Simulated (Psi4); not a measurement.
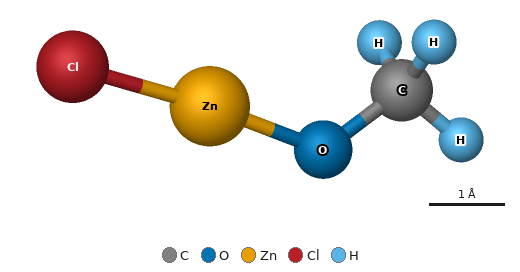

Fig. 1: The input geometry (ball-and-stick view, seen at a tilt). Sticks mark near contacts.

**Single-point calculation, with input and output: CH₃ClOZn**

CH₃ClOZn, SMILES C[O][Zn][Cl], computed with MP2/def2-QZVPP, RHF (Psi4 1.11).

The geometry was optimised with PBE0/def2-TZVP.

### Input (job.in)
```
memory 4.4 GB

molecule geom {
  0 1
  C      0.310817     1.033010     0.321100
  O     -0.364104     0.049310    -0.416741
  Zn    -0.163586    -1.695642    -0.262183
  Cl    -0.038393    -3.774730    -0.198105
  H     -0.039176     2.014734    -0.014743
  H      0.114648     0.964110     1.398992
  H      1.398211     1.002549     0.173697
  symmetry c1
}

set basis def2-QZVPP
set reference rhf
set scf_type df
set num_frozen_docc 12

E = energy('mp2')
```

Command:
```bash
psi4 -i job.in -o job.out -n 2
```

### What the program printed
```
Psi4 1.11 release

   => Loading Basis Set <=

    Name: DEF2-QZVPP
    Role: ORBITAL
    Keyword: BASIS

         ---------------------------------------------------------
                                   SCF
                              RHF Reference
                        2 Threads,   4196 MiB Core
         ---------------------------------------------------------

  ==> Geometry <==

    Molecular point group: c1
    Full point group: C1

    Geometry (in Angstrom), charge = 0, multiplicity = 1:

       Center              X                  Y                   Z               Mass
    ------------   -----------------  -----------------  -----------------  -----------------
         C            0.406334325379     2.751049951224     0.513000649403    12.000000000000
         O           -0.268586674621     1.767349951224    -0.224840350597    15.994914619570
         ZN          -0.068068674621     0.022397951224    -0.070282350597    63.929142010000
         CL           0.057124325379    -2.056690048776    -0.006204350597    34.968852682000
         H            0.056341325379     3.732773951224     0.177157649403     1.007825032230
         H            0.210165325379     2.682149951224     1.590892649403     1.007825032230
         H            1.493728325379     2.720588951224     0.365597649403     1.007825032230

  Running in c1 symmetry.

  Rotational constants: A =      1.43091  B =      0.05266  C =      0.05128 [cm^-1]
  Rotational constants: A =  42897.56827  B =   1578.66428  C =   1537.33621 [MHz]
  Nuclear repulsion =  318.376028089749866

  Charge       = 0
  Multiplicity = 1
  Electrons    = 64
  Nalpha       = 32
  Nbeta        = 32

  ==> Algorithm <==

  SCF Algorithm Type is DF.
  DIIS enabled.
  MOM disabled.
  Fractional occupation disabled.
  Guess Type is SAD.
  Energy threshold   = 1.00e-08
  Density threshold  = 1.00e-08
  Integral threshold = 1.00e-12

  ==> Primary Basis <==

  Basis Set: DEF2-QZVPP
    Blend: DEF2-QZVPP
    Number of shells: 114
    Number of basis functions: 374
    Number of Cartesian functions: 464
    Spherical Harmonics?: true
    Max angular momentum: 4

   => Loading Basis Set <=

    Name: (DEF2-QZVPP AUX)
    Role: JKFIT
    Keyword: DF_BASIS_SCF

  ==> Integral Setup <==

  DFHelper Memory: AOs need 0.582 GiB; user supplied 3.073 GiB.
  SCF_SUBTYPE=INCORE selected. In-core MEM_DF algorithm will be used.
  Using in-core AOs.

  ==> MemDFJK: Density-Fitted J/K Matrices <==

    J tasked:                   Yes
    K tasked:                   Yes
    wK tasked:                   No
    Memory [MiB]:              3147
    Algorithm:                 Core
    Schwarz Cutoff:           1E-12
    Mask sparsity (%):      13.9409
    Fitting Condition:        1E-10

   => Auxiliary Basis Set <=

  Basis Set: (DEF2-QZVPP AUX)
    Blend: DEF2-UNIVERSAL-JKFIT
    Number of shells: 164
    Number of basis functions: 598
    Number of Cartesian functions: 774
    Spherical Harmonics?: true
    Max angular momentum: 6

  Minimum eigenvalue in the overlap matrix is 1.2682526844E-04.
  Reciprocal condition number of the overlap matrix is 1.3780321199E-05.
    Using symmetric orthogonalization.

  ==> Pre-Iterations <==

  SCF Guess: Superposition of Atomic Densities via on-the-fly atomic UHF (no occupation information).

   -------------------------
    Irrep   Nso     Nmo
   -------------------------
     A        374     374
   -------------------------
    Total     374     374
   -------------------------

  ==> Iterations <==

                           Total Energy        Delta E     RMS |[F,P]|

   @DF-RHF iter SAD: -2347.67736635671099   -2.34768e+03   0.00000e+00
   @DF-RHF iter   1: -2349.91603742356210   -2.23867e+00   9.60295e-03 ADIIS/DIIS
   @DF-RHF iter   2: -2305.21775671096339    4.46983e+01   2.25397e-02 ADIIS/DIIS
   @DF-RHF iter   3: -2351.32412498464191   -4.61064e+01   4.02689e-03 ADIIS/DIIS
   @DF-RHF iter   4: -2351.91249138112744   -5.88366e-01   1.20731e-03 ADIIS/DIIS
   @DF-RHF iter   5: -2351.95703804035475   -4.45467e-02   3.01725e-04 ADIIS/DIIS
   @DF-RHF iter   6: -2351.96216136896419   -5.12333e-03   9.95537e-05 DIIS
   @DF-RHF iter   7: -2351.96282106204899   -6.59693e-04   3.78953e-05 DIIS
   @DF-RHF iter   8: -2351.96300087079590   -1.79809e-04   1.15323e-05 DIIS
   @DF-RHF iter   9: -2351.96302070129968   -1.98305e-05   2.94117e-06 DIIS
   @DF-RHF iter  10: -2351.96302244888966   -1.74759e-06   8.13743e-07 DIIS
   @DF-RHF iter  11: -2351.96302259730419   -1.48415e-07   2.65657e-07 DIIS
   @DF-RHF iter  12: -2351.96302261044366   -1.31395e-08   7.67086e-08 DIIS
   @DF-RHF iter  13: -2351.96302261171286   -1.26920e-09   2.25816e-08 DIIS
   @DF-RHF iter  14: -2351.96302261181836   -1.05501e-10   7.49110e-09 DIIS
  Energy and wave function converged.

  ==> Post-Iterations <==

    Orbital Energies [Eh]
    ---------------------

    Doubly Occupied:

       1A   -353.362224     2A   -104.812329     3A    -44.419933
       4A    -38.986322     5A    -38.986067     6A    -38.980710
       7A    -20.522574     8A    -11.266033     9A    -10.538325
      10A     -8.005130    11A     -8.004170    12A     -8.004164
      13A     -5.699076    14A     -3.905681    15A     -3.905193
      16A     -3.903015    17A     -1.303889    18A     -1.066691
      19A     -0.912487    20A     -0.853935    21A     -0.852280
      22A     -0.851888    23A     -0.851787    24A     -0.826656
      25A     -0.614760    26A     -0.606663    27A     -0.579608
      28A     -0.503306    29A     -0.456670    30A     -0.455069
      31A     -0.433758    32A     -0.425068

    Virtual:

      33A      0.040779    34A      0.061041    35A      0.061571
      36A      0.099208    37A      0.136988    38A      0.162506
      39A      0.175909    40A      0.177656    41A      0.184130
      42A      0.190361    43A      0.203032    44A      0.219685
      45A      0.232604    46A      0.250029    47A      0.250071
      48A      0.285052    49A      0.325297    50A      0.343493
      51A      0.344423    52A      0.353712    53A      0.393150
      54A      0.415130    55A      0.459494    56A      0.477455
      57A      0.486679    58A      0.487154    59A      0.514160
      60A      0.520718    61A      0.534259    62A      0.554633
      63A      0.574538    64A      0.582707    65A      0.600238
      66A      0.627508    67A      0.641193    68A      0.649923
      69A      0.653259    70A      0.721341    71A      0.723986
      72A      0.751309    73A      0.755451    74A      0.780663
      75A      0.795139    76A      0.813149    77A      0.817252
      78A      0.826028    79A      0.835575    80A      0.912910
      81A      0.925053    82A      0.953614    83A      0.956760
      84A      0.985211    85A      1.001058    86A      1.008980
      87A      1.013989    88A      1.016205    89A      1.094380
      90A      1.127697    91A      1.145645    92A      1.157449
      93A      1.200722    94A      1.204150    95A      1.216145
      96A      1.237888    97A      1.240684    98A      1.261152
      99A      1.299134   100A      1.328694   101A      1.328957
     102A      1.368212   103A      1.390446   104A      1.420764
     105A      1.459280   106A      1.461545   107A      1.538251
     108A      1.557859   109A      1.572428   110A      1.581970
     111A      1.582568   112A      1.584045   113A      1.600837
     114A      1.659226   115A      1.684607   116A      1.687641
     117A      1.747262   118A      1.757712   119A      1.777629
     120A      1.892771   121A      1.937893   122A      2.023881
     123A      2.024525   124A      2.039327   125A      2.051289
     126A      2.095539   127A      2.133562   128A      2.175777
     129A      2.188189   130A      2.201817   131A      2.214589
     132A      2.229918   133A      2.254064   134A      2.284924
     135A      2.297110   136A      2.298817   137A      2.305133
     138A      2.343163   139A      2.367144   140A      2.390709
     141A      2.447886   142A      2.461339   143A      2.485171
     144A      2.504281   145A      2.518022   146A      2.586958
     147A      2.599485   148A      2.628783   149A      2.708435
     150A      2.724363   151A      2.764992   152A      2.813388
     153A      2.819201   154A      2.827580   155A      2.891934
     156A      2.961129   157A      2.989845   158A      3.032876
     159A      3.075387   160A      3.100934   161A      3.111400
     162A      3.118924   163A      3.143702   164A      3.151941
     165A      3.191613   166A      3.194589   167A      3.225866
     168A      3.250898   169A      3.304858   170A      3.338686
     171A      3.342253   172A      3.401798   173A      3.459430
     174A      3.493335   175A      3.550725   176A      3.620835
     177A      3.626758   178A      3.633541   179A      3.649517
     180A      3.676423   181A      3.762449   182A      3.768165
     183A      3.788924   184A      3.840532   185A      3.915987
     186A      3.970719   187A      3.970859   188A      3.977474
     189A      3.977475   190A      3.978094   191A      4.001916
     192A      4.015791   193A      4.093529   194A      4.099641
     195A      4.105292   196A      4.131715   197A      4.173605
     198A      4.210985   199A      4.233649   200A      4.273789
     201A      4.339176   202A      4.339319   203A      4.342357
     204A      4.348593   205A      4.372861   206A      4.384505
     207A      4.394359   208A      4.426882   209A      4.433044
     210A      4.496090   211A      4.514706   212A      4.645353
     213A      4.667599   214A      4.730988   215A      4.813345
     216A      4.843251   217A      4.929994   218A      4.955280
     219A      5.080445   220A      5.261606   221A      5.384055
     222A      5.537884   223A      5.626939   224A      5.709664
     225A      5.735949   226A      5.839919   227A      5.889682
     228A      5.997715   229A      6.023592   230A      6.144591
     231A      6.149535   232A      6.163310   233A      6.276256
     234A      6.306111   235A      6.347188   236A      6.369844
     237A      6.492948   238A      6.502691   239A      6.518084
     240A      6.604450   241A      6.606680   242A      6.640417
     243A      6.645241   244A      6.678079   245A      6.688475
     246A      6.719922   247A      6.738413   248A      6.821518
     249A      6.873299   250A      6.912766   251A      6.986901
     252A      7.044255   253A      7.052849   254A      7.220665
     255A      7.251901   256A      7.314388   257A      7.336319
     258A      7.368947   259A      7.743541   260A      7.774049
     261A      7.780397   262A      7.810183   263A      7.817793
     264A      7.966567   265A      7.995197   266A      8.003333
     267A      8.013637   268A      8.070242   269A      8.080949
     270A      8.151913   271A      8.153236   272A      8.338961
     273A      8.464018   274A      8.610508   275A      8.610564
     276A      8.617081   277A      8.618158   278A      8.623601
     279A      8.627741   280A      8.632384   281A      8.641567
     282A      8.642043   283A      8.673770   284A      8.681696
     285A      8.696864   286A      8.706501   287A      8.723354
     288A      8.724032   289A      8.752153   290A      8.759089
     291A      8.774160   292A      8.777585   293A      8.794619
     294A      8.812531   295A      8.816968   296A      8.864683
     297A      8.911342   298A      9.020995   299A      9.103577
     300A      9.117787   301A      9.199448   302A      9.215804
     303A      9.237622   304A      9.282505   305A      9.354809
     306A      9.464080   307A      9.487688   308A      9.756398
     309A      9.841190   310A      9.929264   311A     10.050560
     312A     10.105209   313A     10.157312   314A     10.253223
     315A     10.263833   316A     10.405922   317A     10.458437
     318A     10.607299   319A     10.613293   320A     10.743033
     321A     10.747003   322A     10.852102   323A     10.899090
     324A     11.318960   325A     11.320772   326A     11.416473
     327A     11.427733   328A     11.679781   329A     11.763173
     330A     11.826975   331A     12.134266   332A     12.169760
     333A     12.272507   334A     12.405241   335A     12.524530
     336A     12.534321   337A     12.722286   338A     12.977007
     339A     12.994032   340A     13.302205   341A     13.619029
     342A     13.713156   343A     14.055385   344A     14.405994
     345A     14.855978   346A     25.105658   347A     25.107416
     348A     25.148944   349A     25.163137   350A     25.253099
     351A     25.281728   352A     25.568169   353A     28.740504
     354A     28.740507   355A     28.748741   356A     28.748774
     357A     28.759893   358A     28.760476   359A     28.811203
     360A     28.817384   361A     28.953563   362A     29.756893
     363A     29.825195   364A     43.308055   365A     43.308627
     366A     43.357027   367A     48.244034   368A     49.340037
     369A    100.168969   370A    150.383574   371A    160.584352
     372A    256.443792   373A    530.345203   374A   1011.588911

    Final Occupation by Irrep:
              A
    DOCC [    32 ]
    NA   [    32 ]
    NB   [    32 ]

  @DF-RHF Final Energy: -2351.96302261181836

   => Energetics <=

    Nuclear Repulsion Energy =            318.3760280897498660
    One-Electron Energy =               -3910.8871533656956672
    Two-Electron Energy =                1240.5481026641275548
    Total Energy =                      -2351.9630226118179053

Computation Completed

Properties will be evaluated at   0.000000,   0.000000,   0.000000 [a0]

Properties computed using the SCF density matrix

 Multipole Moments:

 ------------------------------------------------------------------------------------
     Multipole            Electronic (a.u.)      Nuclear  (a.u.)        Total (a.u.)
 ------------------------------------------------------------------------------------

 L = 1.  Multiply by 2.5417464519 to convert [e a0] to [Debye]
 Dipole X            :         -1.5757693            1.8492875            0.2735183
 Dipole Y            :         -9.8992213           10.3723663            0.4731450
 Dipole Z            :         -1.9635100            2.2657525            0.3022425
 Magnitude           :                                                    0.6245230

 ------------------------------------------------------------------------------------

	total time  =          4 seconds =       0.07 minutes

  //>>>>>>>>>>>>>>>>>>>>>>>>>>>>>>>>>>>//
  //               DFMP2               //
  //<<<<<<<<<<<<<<<<<<<<<<<<<<<<<<<<<<<//

   => Loading Basis Set <=

    Name: (DEF2-QZVPP AUX)
    Role: RIFIT
    Keyword: DF_BASIS_MP2

	 --------------------------------------------------------
	                          DF-MP2
	      2nd-Order Density-Fitted Moller-Plesset Theory
	              RMP2 Wavefunction,   2 Threads

	 --------------------------------------------------------

   => Auxiliary Basis Set <=

  Basis Set: (DEF2-QZVPP AUX)
    Blend: DEF2-QZVPP-RI
    Number of shells: 217
    Number of basis functions: 933
    Number of Cartesian functions: 1293
    Spherical Harmonics?: true
    Max angular momentum: 6

	 --------------------------------------------------------
	                 NBF =   374, NAUX =   933
	 --------------------------------------------------------
	   CLASS    FOCC     OCC    AOCC    AVIR     VIR    FVIR
	   PAIRS      12      32      20     342     342       0
	 --------------------------------------------------------

	-----------------------------------------------------------
	 ==================> DF-MP2 Energies <====================
	-----------------------------------------------------------
	 Reference Energy          =   -2351.9630226118183600 [Eh]
	 Singles Energy            =      -0.0000000000000000 [Eh]
	 Same-Spin Energy          =      -0.4464401803684772 [Eh]
	 Opposite-Spin Energy      =      -1.0785120686560745 [Eh]
	 Correlation Energy        =      -1.5249522490245517 [Eh]
	 Total Energy              =   -2353.4879748608427690 [Eh]
	-----------------------------------------------------------
	 ================> DF-SCS-MP2 Energies <==================
	-----------------------------------------------------------
	 SCS Same-Spin Scale       =       0.3333333333333333 [-]
	 SCS Opposite-Spin Scale   =       1.2000000000000000 [-]
	 SCS Same-Spin Energy      =      -0.1488133934561591 [Eh]
	 SCS Opposite-Spin Energy  =      -1.2942144823872894 [Eh]
	 SCS Correlation Energy    =      -1.4430278758434485 [Eh]
	 SCS Total Energy          =   -2353.4060504876620143 [Eh]
	-----------------------------------------------------------

	total time  =          2 seconds =       0.03 minutes

    Psi4 run time: 0:00:06.75
```

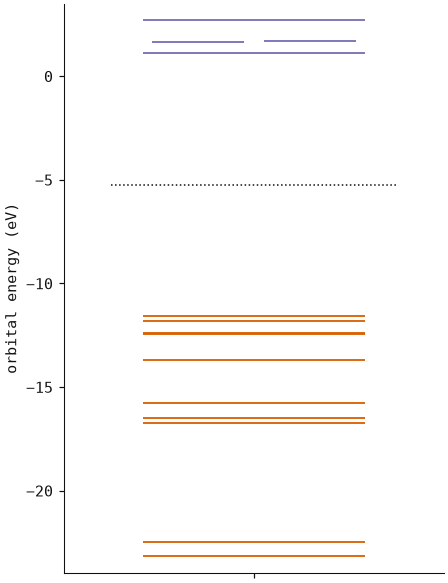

Fig. 2: Orbital energies near the frontier (SCF reference); the dotted line parts filled from empty levels, and levels within 0.02 eV of each other stand side by side. Highest filled −11.57 eV, lowest empty 1.11 eV, 12.68 eV apart.

### Summary

| quantity | value |
| --- | --- |
| outcome | converged |
| total energy | −2353.487975 hartree |
| SCF energy | −2351.963023 hartree |
| MP2 energy | −2353.487975 hartree |
| correlation energy | −1.524952 hartree |
| basis functions | 374 |
| HOMO of the SCF reference | −11.57 eV |
| LUMO of the SCF reference | 1.11 eV |
| hardware | 2 threads of AMD EPYC (Zen 5), 32 GiB of memory available, shared host |
| wall time | 7.5 s (CPU time 18 s) |
| peak memory | 1.4 GiB |
